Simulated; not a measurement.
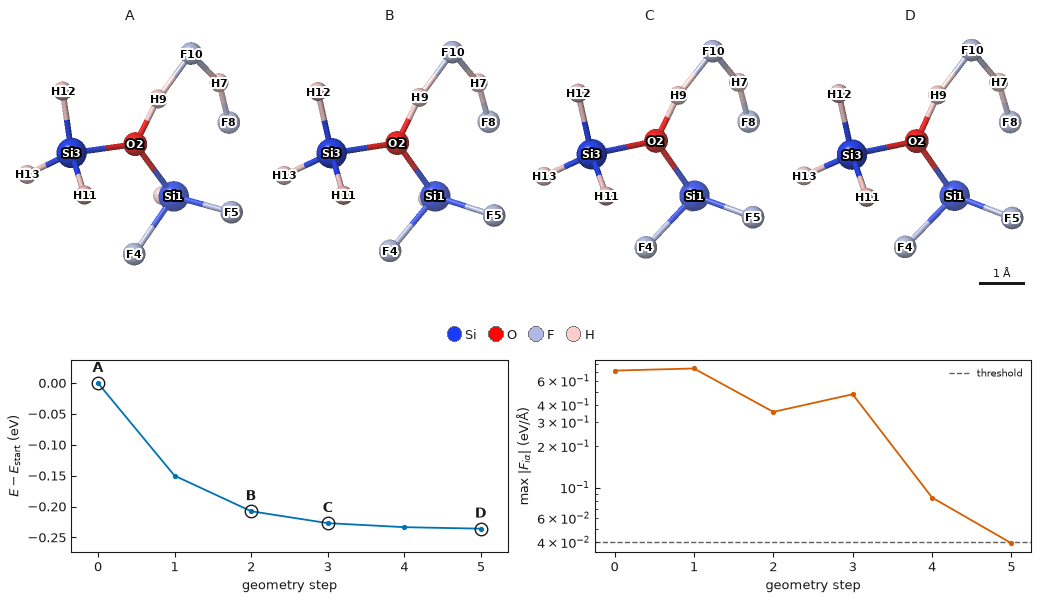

Frames of a constrained relaxation of Si2H6OF4, marked on the history of the run. A ball-and-stick model, seen at a tilt.

The reaction that was planned forms Si1–F8, H7–F10, O2–H9 and breaks Si1–O2, H7–F8, H9–F10 (atoms numbered from 1 in input order).

The calculation used RKS PBE0-D4/def2-SVP. Settings: held fixed: the distance between atoms 1 (Si) and 8 (F), the distance between atoms 7 (H) and 10 (F), the distance between atoms 2 (O) and 9 (H), the distance between atoms 1 (Si) and 2 (O), the distance between atoms 7 (H) and 8 (F), the distance between atoms 9 (H) and 10 (F), counting from 1; force threshold 0.04 eV/Å; at most 150 steps.

> Describe the path.

The atom that moves furthest after the best rigid fit is an F atom (0.26 Å). By element the largest moves are F 0.26 Å, H 0.25 Å, O 0.09 Å, Si 0.04 Å. Near-neighbour distances that change, for instance: O–Si 1.682 → 1.751 Å, H–Si 1.429 → 1.461 Å, F–Si 1.618 → 1.647 Å, H–Si 1.458 → 1.485 Å. Bond angles that change, for instance: F–Si–H 132.9° → 121.5°, O–Si–H 114.9° → 121.9°, O–Si–F 97.1° → 91.5°. After 5 geometry steps the energy has fallen by 0.236 eV. The largest force component left free by the constraints goes from 0.71 to 0.039 eV/Å. From step 0 to 2: an H atom moves most (0.14 Å), energy −0.208 eV. From step 2 to 3: an H atom moves most (0.14 Å), energy −0.019 eV. From step 3 to 5: an F atom moves most (0.06 Å), energy −0.009 eV.

| step | E − E(0), eV | largest force component, eV/Å |
| --- | --- | --- |
| 0 | 0.0000 | 0.7129 |
| 1 | -0.1500 | 0.7384 |
| 2 | -0.2075 | 0.3564 |
| 3 | -0.2268 | 0.4791 |
| 4 | -0.2333 | 0.0846 |
| 5 | -0.2357 | 0.0393 |

Cost: the PBE0-D4/def2-SVP run behind this (13 atoms in its input) took 59 s on 4 threads of AMD EPYC 7R13. Launch command: `dft run in.yaml --threads 4 --pin off --events-out ev --progress --plain --max-ram 46080MiB --backend cpu`. The host was shared, so the time is rough. The program was a development build.
